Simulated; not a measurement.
# From HSE06 to G0W0: SnSe2/SnSe2 (1T multilayer)

Aim: the quasiparticle gap of SnSe2/SnSe2 (1T multilayer), starting from HSE06.

Program: the unnamed code. Level of theory: HSE06, then G0W0 on it, plane waves, PAW. Results are calculated unless marked as measured.

### 1. The starting structure

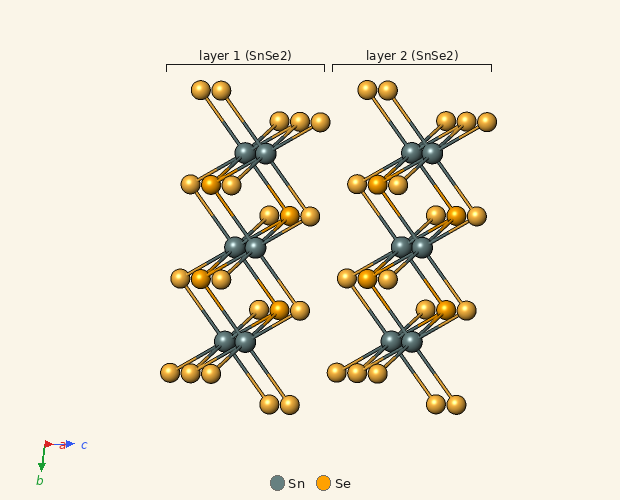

The cell as given, from the side, with the c axis across the page (tin teal, selenium orange). 1×2×1 cells are drawn. Some periodic images of atoms are drawn too.

The cell holds 6 atoms: 2 Sn and 4 Se. Cell: a = 3.839 Å, b = 3.839 Å, c = 41.500 Å, α = 90.0°, β = 90.0°, γ = 120.0°. It derives from Se2Sn1. Regions: layer 1 (SnSe2), 3 atoms (1 Sn and 2 Se); layer 2 (SnSe2), 3 atoms (1 Sn and 2 Se). Vacuum lies along c.

The structure was relaxed with PBE-D3(BJ). The runs that relaxed it are not among those shown. The Coulomb interaction is cut off across the vacuum.

### 2. HSE06 levels on the mesh and at the corners of the zone

The screened hybrid is the usual rung above semilocal functionals: a quarter of exact exchange, cut off beyond a few ångström.

This step: DFT, HSE06, plane waves, PAW; PAW set soft_1.

File input.yaml:

```yaml
crystal:
  lattice:
    - [3.8393244952, 0.0, 0.0]
    - [-1.9196622476, 3.3249525462, 0.0]
    - [0.0, 0.0, 41.5]
  atoms:
    - { symbol: Sn, position: [0.0, 0.0, 0.4280748414] }
    - { symbol: Se, position: [0.3333333333, 0.6666666667, 0.4664791567] }
    - { symbol: Se, position: [0.6666666667, 0.3333333333, 0.3896829254] }
    - { symbol: Sn, position: [0.0, 0.0, 0.5719251586] }
    - { symbol: Se, position: [0.3333333333, 0.6666666667, 0.6103170746] }
    - { symbol: Se, position: [0.6666666667, 0.3333333333, 0.5335208433] }
  periodic: [true, true, false]
kpoints:
  mp_grid: { grid: [6, 6, 1] }
  band_path:
    path:
      - [0.0, 0.0, 0.0]
      - [0.5, 0.0, 0.0]
      - [0.3333333333, 0.3333333333, 0.0]
      - [0.15, 0.0, 0.0]
    npoints: 1
hamiltonian:
  xc: hse06
  pseudopotentials: { kind: paw, paw: { folder: soft_1 } }
scf:
  occupations: { method: fixed }
  n_extra_bands: 6
output:
  eigenvalues: true
  write_density: true
  write_potential: true
  elf: true
  volumetric_format: npy
```

Launch:

```
dft run input.yaml --threads 3 --pin off --max-ram 92160MiB --backend cuda --events-out ev --progress --plain --runs-dir out --devices 1 --max-vram 13GiB
```

Numbers of over 12 decimals in the logs are rounded to 6 here.

The log of the run:

```text
scf.n_extra_bands = 6 over 46 filled bands (N_el = 92.0): the run solves 52 bands
GPUs: using 1 of 1 available (devices: 1).
Engine: dft, x86_64-unknown-linux-gnu
Pseudopotentials: kind: paw
Pseudopotential: Sn, paw, valence charge 14, recommended cutoff 420 eV (normal), soft_1/Sn.paw
Pseudopotential: Se, paw, valence charge 16, recommended cutoff 420 eV (normal), soft_1/Se.paw
Functional definition: HSE06
  parameter a = 0.25
  parameter omega = 0.11/bohr
  exchange = pbe_x - a*pbe_x_sr(omega) + a*exact_x_sr(omega)
  correlation = pbe_c
davidson cushion auto → on  (no smearing: the cushion is to keep the highest requested band from converging to the state above it; pin scf.eigensolver.cushion to override)
device memory: the entry about to start is reckoned to put 4.6 GiB on a device that reports 25.9 GiB free (of which the cap on the GPU budget leaves the run 13.0 GiB)
GPU FFT provider: cuFFT
GPU libraries: cuBLAS 13.8.2, cuFFT 12.4.0, cuSOLVER 12.3.4
Crystal: 6 atoms, lattice volume = 529.771 Å³
Basis set: ecut = 420 eV, 10339 PW (Γ)
Bands: 52, of which v1, the nominal top of the filled ones, is band 46 counted from 1 (45 counted from 0)
Symmetry: 12 space group operations
Space group: P-3m1 (ITA 164), of the structure as read, at distance tolerance 8.1e-5 Å
k-points: 7 of 36
Non-local potential: Sn, projectors of the file, l = 0: 2, l = 1: 2, l = 2: 2, l = 3: 1
Non-local potential: Se, projectors of the file, l = 0: 2, l = 1: 2, l = 2: 3, l = 3: 1
PAW form: soft (Blöchl's): semilocal exchange-correlation on the pseudo side does not see the compensation charge
PAW frozen core: Sn, regenerated for the run's functional, and the local potential with it (the file was generated under x = pbe(κ = 0.804, μ = 0.219515), c = pbe(β = 0.066725))
PAW frozen core: Se, regenerated for the run's functional, and the local potential with it (the file was generated under x = pbe(κ = 0.804, μ = 0.219515), c = pbe(β = 0.066725))
PAW one-centre angular grid: Sn, 590 points (default); XC on 64 Gauss nodes
PAW one-centre angular grid: Se, 590 points (default); XC on 64 Gauss nodes
Initial density: superposition of atomic densities (neutral atoms: chi_scale 0, normalization atom)
Initial wavefunctions: pseudopotential atomic-orbital guess
GPU buffer pool allocated for 209952 grid points (all kernels)
GPU transforms: local potential and band sums: pruned to the plane-wave sphere, on 25×25×288
Functional: x = pbe(κ = 0.804, μ = 0.219515), c = pbe(β = 0.066725), warm-up for x = pbe(κ = 0.804, μ = 0.219515) + 0.25 (exact − pbe) at short range (hse, ω = 0.207870 Å⁻¹), c = pbe(β = 0.066725); HSE06 as pw.x's `hse` composes it (authors' and Libxc's form: `xc: wpbeh`)
iter 1 solved again at ethr=2.42e-3 eV; its pass at ethr=1.00e-1 eV (dr2=2.23e0 eV) is discarded
SCF iter   1: F=—  HF=-33927.386180 eV  |F-HF|=—  |Δ(HF+E_count)|=         —  Δρ=1.60e-2  dr2=2.01e0  ethr=2.42e-3  ⟨swp⟩=5.9  Hψ=2023  notcnv=0
preconditioner: auto → none  [insulator: Δε(μ)=0.970 eV  Ē_g=14.687 eV  n_scr=92 (ndim 8)  ℏωp=11.6 eV  f_vac=0.695]
SCF iter   2: F=—  HF=-33926.990725 eV  |F-HF|=—  |Δ(HF+E_count)|=   3.95e-1  Δρ=7.62e-3  dr2=5.49e-1  ethr=2.19e-3  ⟨swp⟩=4.0  Hψ=968  notcnv=0
SCF iter   3: F=—  HF=-33926.901669 eV  |F-HF|=—  |Δ(HF+E_count)|=   8.91e-2  Δρ=4.17e-3  dr2=1.36e-1  ethr=5.97e-4  ⟨swp⟩=4.0  Hψ=937  notcnv=0
SCF iter   4: F=—  HF=-33926.906625 eV  |F-HF|=—  |Δ(HF+E_count)|=   4.96e-3  Δρ=2.47e-3  dr2=1.94e-1  ethr=1.48e-4  ⟨swp⟩=4.0  Hψ=881  notcnv=0
SCF iter   5: F=—  HF=-33926.891184 eV  |F-HF|=—  |Δ(HF+E_count)|=   1.54e-2  Δρ=1.35e-3  dr2=4.15e-2  ethr=1.48e-4  ⟨swp⟩=4.3  Hψ=873  notcnv=0
SCF iter   6: F=—  HF=-33926.888818 eV  |F-HF|=—  |Δ(HF+E_count)|=   2.37e-3  Δρ=6.34e-4  dr2=8.66e-3  ethr=4.51e-5  ⟨swp⟩=2.1  Hψ=806  notcnv=0
iter 7 solved again at ethr=4.59e-7 eV; its pass at ethr=9.41e-6 eV (dr2=4.22e-4 eV) is discarded
SCF iter   7: F=—  HF=-33926.888453 eV  |F-HF|=—  |Δ(HF+E_count)|=   3.65e-4  Δρ=1.80e-4  dr2=4.01e-4  ethr=4.59e-7  ⟨swp⟩=4.1  Hψ=1790  notcnv=0
SCF iter   8: F=-33926.888432 eV  HF=-33926.888438 eV  |F-HF|=6.24e-6  |Δ(HF+E_count)|=   1.47e-5  Δρ=5.18e-5  dr2=1.06e-5  ethr=4.36e-7  ⟨swp⟩=3.1  Hψ=834  notcnv=0
SCF 1 stopped early in 8 iterations: F = -33926.888432 eV  dr2 = 1.06e-5
  greatest PAW one-centre occupation: 1.000 electrons in one spin orbital (limit 2), on the Se atom at site 5 (counted from 0), in its partial waves of l = 2
device memory: the entry about to start is reckoned to put 5.5 GiB (of the 5.6 GiB reckoned in all, the device holds 0.1 GiB already) on a device that reports 25.8 GiB free (of which the cap on the GPU budget leaves the run 12.9 GiB)
GPU FFT provider: cuFFT
GPU libraries: cuBLAS 13.8.2, cuFFT 12.4.0, cuSOLVER 12.3.4
Initial density: handed on by an earlier stage of this run
Initial wavefunctions: those handed on with the density
GPU buffer pool allocated for 209952 grid points (all kernels)
GPU transforms: local potential and band sums: pruned to the plane-wave sphere, on 25×25×288
Functional: x = pbe(κ = 0.804, μ = 0.219515) + 0.25 (exact − pbe) at short range (hse, ω = 0.207870 Å⁻¹), c = pbe(β = 0.066725); HSE06 as pw.x's `hse` composes it (authors' and Libxc's form: `xc: wpbeh`)
Exchange kernel: α = 0.2500, screened, ω = 0.2079 Å⁻¹, Wigner–Seitz truncation, v(0) = 1046.6590 eV·Å³, q-mesh 6×6×1, nearest image of the exchange supercell L = 23.04 Å, pair-density grid 15×15×180, without the augmentation charges, whose exchange is taken in its separable form by FFT convolution over the k-point mesh (sized by the pseudopotential files, 24×24×288 at the most), smooth part of the exact exchange by density-matrix convolution in up to 9.34 GiB of GPU memory as planned if the GPU has room (build and FFT work areas not counted)
Frozen-core exchange: fock
[...]
preconditioner: auto → none  [insulator: Δε(μ)=1.276 eV  Ē_g=10.089 eV  n_scr=92 (ndim 8)  ℏωp=9.1 eV  f_vac=0.698]
SCF iter   2: F=—  HF=-33941.081853 eV  |F-HF|=—  |Δ(HF+E_count)|=   2.63e-2  Δρ=8.62e-4  dr2=9.25e-3  ethr=1.15e-7  ⟨swp⟩=7.0  Hψ=1688  notcnv=0
SCF iter   3: F=—  HF=-33941.080628 eV  |F-HF|=—  |Δ(HF+E_count)|=   1.22e-3  Δρ=2.23e-4  dr2=2.86e-3  ethr=1.15e-7  ⟨swp⟩=5.0  Hψ=1401  notcnv=0
SCF iter   4: F=—  HF=-33941.105523 eV  |F-HF|=—  |Δ(HF+E_count)|=   2.49e-2  Δρ=3.88e-4  dr2=6.43e-4  ethr=1.15e-7  ⟨swp⟩=6.4  Hψ=1629  notcnv=0
SCF iter   5: F=—  HF=-33941.105281 eV  |F-HF|=—  |Δ(HF+E_count)|=   2.42e-4  Δρ=2.97e-5  dr2=7.13e-5  ethr=1.15e-7  ⟨swp⟩=4.0  Hψ=1187  notcnv=0
SCF iter   6: F=-33941.105733 eV  HF=-33941.105747 eV  |F-HF|=1.34e-5  |Δ(HF+E_count)|=   4.65e-4  Δρ=6.22e-5  dr2=2.25e-5  ethr=1.05e-8  ⟨swp⟩=5.4  Hψ=1425  notcnv=0
SCF 2 stopped early in 6 iterations: F = -33941.105733 eV  dr2 = 2.25e-5
hybrid outer 1: dexx = +2.872e-2 eV, tail = 3.57e-4 eV
GPU FFT provider: cuFFT
GPU libraries: cuBLAS 13.8.2, cuFFT 12.4.0, cuSOLVER 12.3.4
GPU buffer pool allocated for 209952 grid points (all kernels)
GPU transforms: local potential and band sums: pruned to the plane-wave sphere, on 25×25×288
Exchange kernel: α = 0.2500, screened, ω = 0.2079 Å⁻¹, Wigner–Seitz truncation, v(0) = 1046.6590 eV·Å³, q-mesh 6×6×1, nearest image of the exchange supercell L = 23.04 Å, pair-density grid 15×15×180, without the augmentation charges, whose exchange is taken in its separable form by FFT convolution over the k-point mesh (sized by the pseudopotential files, 24×24×288 at the most), smooth part of the exact exchange by density-matrix convolution in up to 9.34 GiB of GPU memory as planned if the GPU has room (build and FFT work areas not counted)
Frozen-core exchange: fock
SCF iter   1: F=—  HF=-33941.105760 eV  |F-HF|=—  |Δ(HF+E_count)|=         —  Δρ=2.93e-5  dr2=4.35e-6  ethr=1.94e-6  ⟨swp⟩=3.0  Hψ=817  notcnv=0
preconditioner: auto → none  [insulator: Δε(μ)=1.293 eV  Ē_g=10.089 eV  n_scr=92 (ndim 8)  ℏωp=9.1 eV  f_vac=0.698]
SCF iter   2: F=—  HF=-33941.105771 eV  |F-HF|=—  |Δ(HF+E_count)|=   1.07e-5  Δρ=2.41e-5  dr2=4.17e-6  ethr=3.85e-9  ⟨swp⟩=5.3  Hψ=1514  notcnv=0  defer=1
iter 3 solved again at ethr=2.03e-10 eV; its pass at ethr=3.85e-9 eV (dr2=1.87e-7 eV) is discarded
SCF iter   3: F=—  HF=-33941.105770 eV  |F-HF|=—  |Δ(HF+E_count)|=   1.18e-6  Δρ=8.99e-6  dr2=2.29e-7  ethr=2.03e-10  ⟨swp⟩=3.0  Hψ=1730  notcnv=0
SCF iter   4: F=-33941.105770 eV  HF=-33941.105770 eV  |F-HF|=8.93e-9  |Δ(HF+E_count)|=   1.63e-9  Δρ=8.63e-7  dr2=4.92e-8  ethr=2.03e-10  ⟨swp⟩=3.0  Hψ=909  notcnv=0
SCF 3 converged in 4 iterations: F = -33941.105770 eV  dr2 = 4.92e-8
hybrid outer 2: dexx = +4.524e-6 eV, tail = 2.42e-7 eV, Δε = 3.49e-3 eV (about 1.79e-4 eV left of the loop's levels)
device memory: the entry about to start is reckoned to put 1.7 GiB on a device that reports 43.5 GiB free (of which the cap on the GPU budget leaves the run 13.0 GiB)
NSCF: frozen V_eff on 4 k-points
WARN: The output density's exchange-correlation potential varies sharply where the density is thin. Do not read a vacuum level from v_tot or v_xc, or from such a field of the output density. On a cell that repeats whose density bears no net charge and no dipole along the vacuum's axis use v_es (v_loc + v_h of the components); under efield.dipole_correction with no amplitude use v_es + v_field, which holds any externa [...]
hybrid SCF converged: 2 outer / 10 inner (+8 warm-up), last move |dexx| = 4.52e-6 eV, tail = 2.42e-7 eV
Stability not checked: this state was not tested for a lower state beside it, because the functional holds exact exchange (a hybrid, or Hartree-Fock), whose exchange loop this test does not read (fock_operator; see scf.lower_state_search)
Free energy (F): -33941.105770 eV
Frozen-core exchange: fock
Harris-Foulkes:  -33941.105770 eV  (|F-HF|=8.93e-9)
Internal energy: -33941.105770 eV  (E = F + TS)
E sigma→0 (E₀):  -33941.105770 eV
Fermi energy:    -6.477547 eV
--- Per-component energies (eV) ---
  E_band       = -3257.713526
  E_kinetic    = 774.544080
  E_local      = -407337.043070  (includes V_loc(G=0)·N_el)
  E_nonlocal   = -1138.162325
  E_hartree    = 203307.678828
  E_xc         = -475.659909
  E_vxc        = -417.886410  (∫ρ·V_xc dr)
  E_exx        = -345.742004  (= α·E_x^exact, valence–valence)
  E_paw        = -17039.001227  (= ΣΔE_a)
  E_vpaw       = -1063.064846  (= ΣTr[D̂ρ^β])
  E_aug_tail   = -0.000920  (compensation charges beyond the density's cutoff)
  E_ewald      = 188316.046908
  E_core_change = -3.766133  (= ΣΔE_core)
  E_smearing   = -0.000000  (= −TS)
  E_closure    = -0.000000  (closes the sum)
  Σ components = -33941.105770   (vs F -33941.105770, Δ=0.00e0)
--- Band table (eV; the first three rows and the last of 7) ---
  k-point 0: bands = [... 42 lower, -6.7216, -6.7216, -6.5875, -6.5875, -4.5031, -3.5913, -2.6620, -2.5556, ... 2 higher]
  k-point 1: bands = [... 42 lower, -7.7446, -6.7805, -6.6983, -6.4775, -3.7502, -3.4139, -1.9222, -1.5327, ... 2 higher]
  k-point 2: bands = [... 42 lower, -7.6375, -7.0419, -6.9731, -6.6545, -4.7461, -4.3298, -1.6125, -1.3796, ... 2 higher]
  k-point 6: bands = [... 42 lower, -7.9448, -7.9448, -7.0712, -7.0712, -4.4572, -3.6191, -0.7908, -0.7908, ... 2 higher]
  the weakly bound empty levels are not read free of the cell's end (exact_exchange)
```

Wall time 47 s (1 × NVIDIA H100 80GB HBM3 (shared by 6 runs) with 3 threads of AMD EPYC 7R13 (Zen 3), shared host); peak memory 1.7 GiB.

Numbers from this step:

| Item | Value |
| --- | --- |
| gap | 1.290 eV |
| valence top at | k = (0.150, 0.000, 0.000) |
| conduction bottom at | M |
| least direct gap | 1.590 eV |
| cell height | 41.5 Å |
| thickness between outer atoms | 9.156 Å |
| ionisation potential (top face) | 6.474 eV |
| electron affinity (top face) | 5.184 eV |
| exact-exchange fraction | 0.25 |

The gap is indirect, with the least direct gap 0.30 eV higher.

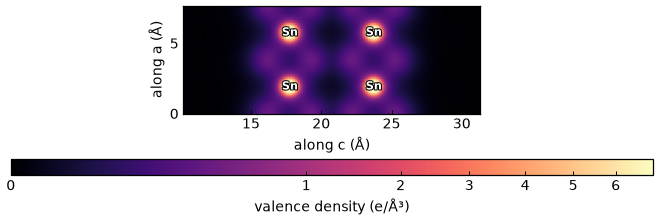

Valence density in the ca plane at fractional y = 0.000, with atoms of Sn within 0.2 Å of it. It is the smooth field of the valence electrons, not physical close to the nuclei. The map starts off the cell's origin, so that atoms lie inside it. The colour scale is stretched toward low values. The far vacuum is left out of the map.

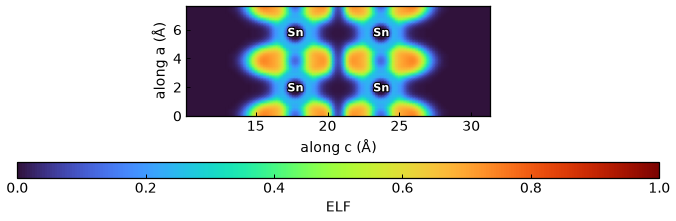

ELF in the ca plane at fractional y = 0.000, with atoms of Sn within 0.2 Å of it. It is the smooth field of the valence electrons, not physical close to the nuclei. The map starts off the cell's origin, so that atoms lie inside it. The far vacuum is left out of the map.

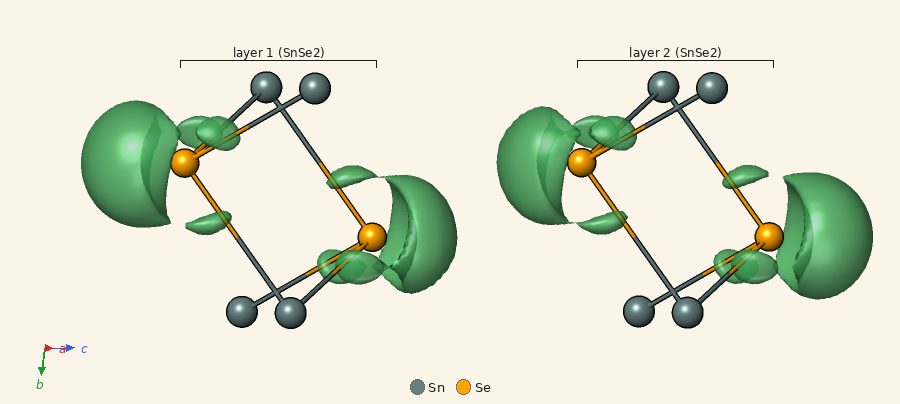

Surface of ELF = 0.8.

(Continued in part 2 of 2.)

[Paths, hosts, dates, memory and timing lines, banners, echoed tables and standing remarks are left out of the program output.]

[Logs are printed without paths, hosts, clocks, repeated set-up lines and the standing remarks that a program may print on its own settings, such as how far it seeks lower states.]

[Runs of the session that timed out or met a known fault of the program may be left out.]

[Cells called generated may have been cut or substituted from an entry of the Crystallography Open Database or the Materials Project.]

[Hosts, paths, dates, database ids (printed as entryN), source tags and the programs' standing remarks are cut or masked in the printed files.]
